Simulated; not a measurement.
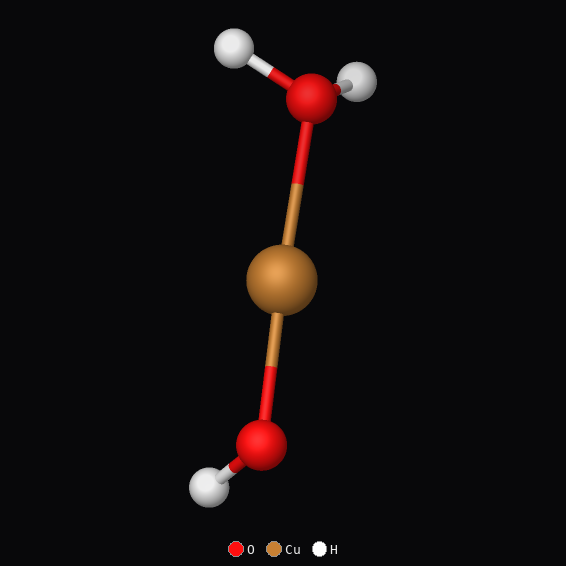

The species is neutral and a spin singlet. Computed geometry: PBE0-D4/def2-TZVP optimisation. No frequency run is at hand to confirm it as a minimum. Method: RKS PBE0-D4/def2-TZVP.

Predict the main results.

The species is CuH3O2 (`[OH][Cu-][OH2+]`).
- dipole moment: 7.37 D

Run time: the PBE0-D4/def2-TZVP relaxation behind this (6 atoms in its input) needed 15 s (wall time) on 4 threads (processor not recorded). The program was a development build.
